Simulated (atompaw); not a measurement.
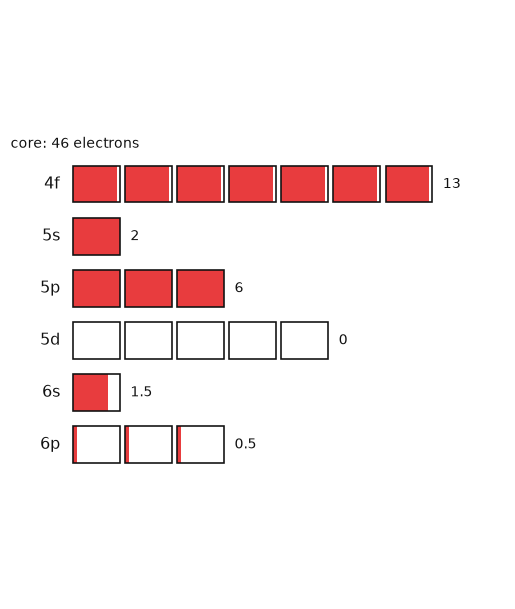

Fig. 1: The valence shells of the reference configuration: a box for each of the 2l + 1 orbitals, shaded by the share of the shell that is filled, with the electron count at the right.

# Run report: Tm, pseudopotential generation

System: thulium (Tm, Z = 69), core [Kr] 4d10, reference valence 4f13 5s2 5p6 5d0 6s1.5 6p0.5, valence charge 23.
Method: PAW (atompaw) potential, PBEsol, scalar-relativistic, made with atompaw 4.2.0.5.

### Input file
```
Tm 69
GGA-PBESOL scalarrelativistic loggrid 2001 logderivrange -6 5 276
6 6 5 4 0 0
6 0 1.5
6 1 0.5
5 2 0
4 3 13
0 0 0
c
c
c
c
v
v
c
c
c
v
v
c
c
v
v
3
2.20 2.00 1.80 2.00
n
n
y
0.5
n
y
0.2
n
custom polynom2 7 10 vanderbiltortho besselshape
bessel
1.85
2.20
1.95
2.20
2.10
2.10
0.95
0.95
```

The lines that ask for output files, and the closing END, are left off the end of the input.

Run as:
```bash
atompaw < Tm.input > Tm.log
```

### Output
```
 Completed calculations for Tm (AE)

 Exchange-correlation type: GGA, Perdew-Burke-Ernzerhof modified (PBEsol)

 Radial integration grid is logarithmic
 r0 =   9.8597753E-05 h =   6.8032450E-03   n =      2001 rmax =   8.0000000E+01

 Scalar relativistic calculation

 AEatom converged in 107 iterations
   nz     =  69.00
   delta  =       1.592564284485E-13

 All Electron Orbital energies:
  n  l      occupancy      energy
  1  0      2.0000000E+00 -4.3562235E+03
  2  0      2.0000000E+00 -7.3503006E+02
  3  0      2.0000000E+00 -1.6522155E+02
  4  0      2.0000000E+00 -3.2572188E+01
  5  0      2.0000000E+00 -3.9874082E+00
  6  0      1.5000000E+00 -3.1975433E-01
  2  1      6.0000000E+00 -6.4902645E+02
  3  1      6.0000000E+00 -1.3918439E+02
  4  1      6.0000000E+00 -2.4016793E+01
  5  1      6.0000000E+00 -2.0402977E+00
  6  1      5.0000000E-01 -1.0803514E-01
  3  2      1.0000000E+01 -1.0703972E+02
  4  2      1.0000000E+01 -1.2661824E+01
  5  2      0.0000000E+00 -9.9713344E-02
  4  3      1.3000000E+01 -2.8940492E-01

 Total energy
   Total                    :   -27126.27906436255216

 ---
 Completed calculations for Tm (SC)

 Exchange-correlation type: GGA, Perdew-Burke-Ernzerhof modified (PBEsol)

 Radial integration grid is logarithmic
 r0 =   9.8597753E-05 h =   6.8032450E-03   n =      2001 rmax =   8.0000000E+01

 Scalar relativistic calculation

 SCatom converged in   8 iterations
   nz     =  69.00
   delta  =       1.638222877385E-15

 Valence Electron Orbital energies:
  n  l      occupancy      energy
   5  0      2.0000000E+00 -3.9874082E+00
   6  0      1.5000000E+00 -3.1975434E-01
   5  1      6.0000000E+00 -2.0402977E+00
   6  1      5.0000000E-01 -1.0803514E-01
   5  2      0.0000000E+00 -9.9713344E-02
   4  3      1.3000000E+01 -2.8940492E-01

 Total energy
   Total                    :   -27126.27906438144419
   Valence                  :     -937.99038228030554

 PAW parameters:
       lmax =            3
         rc =    2.2031094908986701
        irc =         1473
   rc_shape =    2.0029475398213092
    rc_vloc =    1.8086232168320242
    rc_core =    2.0029475398213092
   Vloc: truncated form - Vps(r)=A.sin(qr)/r for r<rc
   Projector type: improved polynomial pseudization + Vanderbilt ortho.
   Bessel compensation charge shape zeroed at   2.0029E+00

 Number of basis functions     8
 No.   n  nodes  l      Energy         Cp coeff         Occ
  1    5    4    0   -0.3987408E+01 -0.7880910E+00  0.2000000E+01
  2    6    5    0   -0.3197543E+00  0.1844184E+02  0.1500000E+01
  3    5    3    1   -0.2040298E+01  0.1609183E+01  0.6000000E+01
  4    6    4    1   -0.1080351E+00  0.1156425E+03  0.5000000E+00
  5    5    2    2   -0.9971334E-01  0.3256632E+04  0.0000000E+00
  6  999    3    2    0.5000000E+00  0.4235234E+03  0.0000000E+00
  7    4    0    3   -0.2894049E+00 -0.1888517E+02  0.1300000E+02
  8  999    1    3    0.2000000E+00 -0.1056845E+02  0.0000000E+00

 Eigenvalues of overlap operator (in the basis of projectors):
    1        4.02039944E-01
    2        6.97006109E-01
    3        8.24801276E-01
    4        1.44294282E+00
    5        6.79927031E+01
    6        2.46697153E+02
    7        1.52538543E+03
    8        2.57723940E+03

 Orbital leakage outside PAW augmentation regions
   orb  is_core?  %out_of_sphere
   1 0    T           0.00
   2 0    T           0.00
   3 0    T           0.00
   4 0    T           0.00
   5 0    F           2.47
   6 0    F          92.31
   2 1    T           0.00
   3 1    T           0.00
   4 1    T           0.00
   5 1    F           9.43
   6 1    F          97.65
   3 2    T           0.00
   4 2    T           0.00
   5 2    F          71.43
   4 3    F           2.32

 Summary of PAW energies
   Total valence energy     :   -937.99037131423734
   Smooth energy            :   1464.54274907380864
   One center               :  -2402.53312038804597
   Smooth kinetic           :   1439.35603149712892
   Vloc energy              :     39.40968096741544
   Smooth exch-corr         :    -29.37927778221173
   One-center xc            :   -532.27071094578696
```

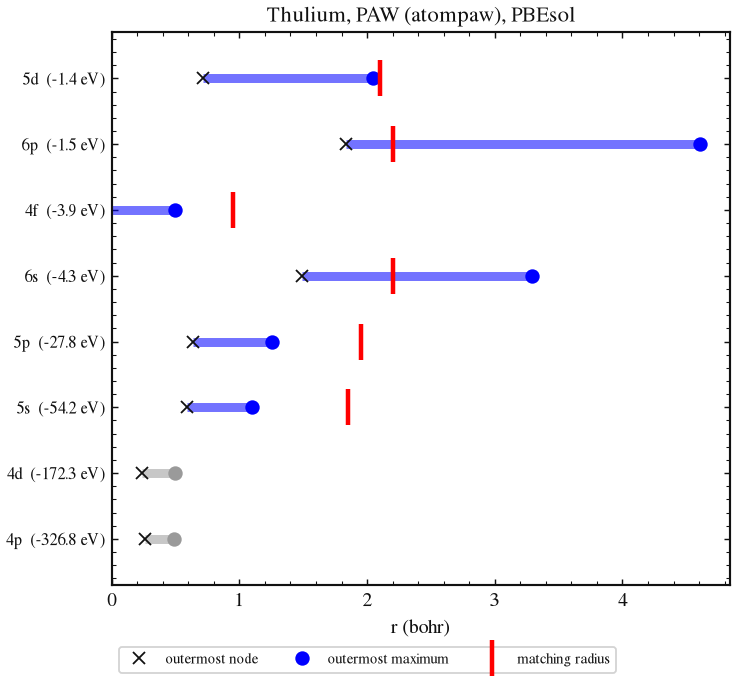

Fig. 2: Outer shells of the all-electron reference atom: each bar runs from the outermost node (or the nucleus) to the outermost maximum of u(r); the tick is the radius chosen for the pseudo-wave. Shells without a tick have no pseudo-wave of their own. Levels, nodes and maxima are from ld1.x, scalar-relativistic.

- Radii against the shells: 5s: 1.85 bohr, outside the maximum; 5p: 1.95 bohr, outside the maximum; 6s: 2.20 bohr, between node and maximum; 4f: 0.95 bohr, outside the maximum; 6p: 2.20 bohr, between node and maximum; 5d: 2.10 bohr, outside the maximum. In the spherical-Bessel test 4f stands at 0.082 Ry at the top cutoff of 400 Ry against −0.289 Ry all-electron. The 4f pseudo-wave changes sign at least 4 times inside its radius, so the potential is too hard for plane waves up to 400 Ry. No cutoff can be given, and the search for ghost states has no verdict.

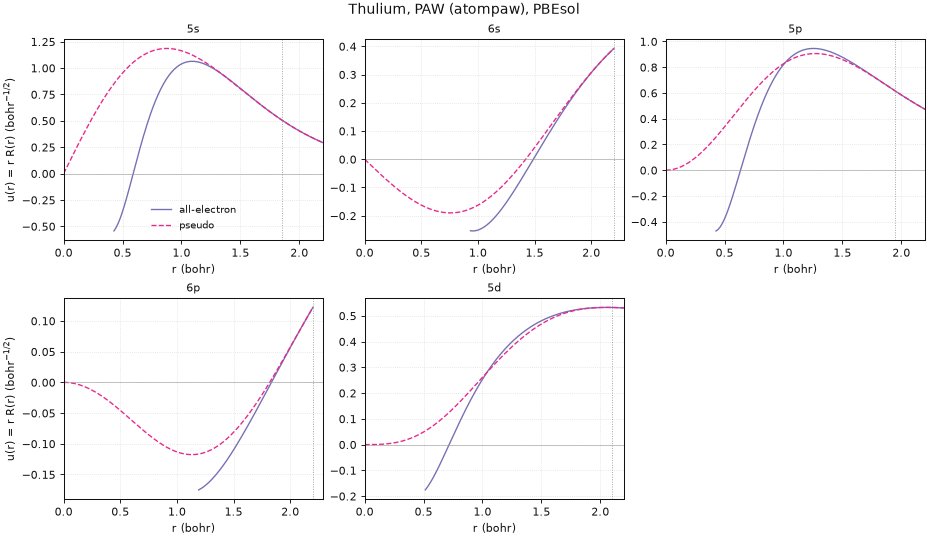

Fig. 3: All-electron valence functions (solid) with their pseudo partners (dashed). Dotted lines mark the matching radii. The innermost oscillations of some all-electron curves aren't drawn. Not drawn: 4f (its pseudo-wave changes sign at least 4 times, faster than the stored points follow). Pseudo-waves: 5s has no node; 6s has a node at about 1.4 bohr; 5p has no node; 6p has a node at about 1.8 bohr; 5d has no node. A node in 6s and 6p is allowed, since a lower shell of the same l is also in the valence.

### Summary

- outcome: generated; the Bessel test doesn't meet the 4f level
- lowest eigenvalue of the overlap operator S in a Bessel basis (separate test): 0.59 (s channel)
- overlap eigenvalues printed by atompaw (projector basis): 0.402, 0.697, 0.825, 1.44, 68, 247, 1.53e+03, 2.58e+03
- share of each valence orbital outside the PAW sphere: 5s 2 %, 6s 92 %, 5p 9 %, 6p 98 %, 5d 71 %, 4f 2 %
- range over which the phases arctan(r u′/u) at the test radius agree within 0.05 rad (a looser test near the poles than one of phase shifts): s: over the whole range computed; p: over the whole range computed; d: over the whole range computed; f: over the whole range computed
- valence energy, all-electron and PAW: −937.9904 and −937.9904 Ry
- hardware: 1 CPU thread, shared host
- wall time: 90 s

### Notes

In the spherical-Bessel test 4f stands at 0.082 Ry at the top cutoff of 400 Ry against −0.289 Ry all-electron. The 4f pseudo-wave changes sign at least 4 times inside its radius, so the potential is too hard for plane waves up to 400 Ry. No cutoff can be given, and the search for ghost states has no verdict.
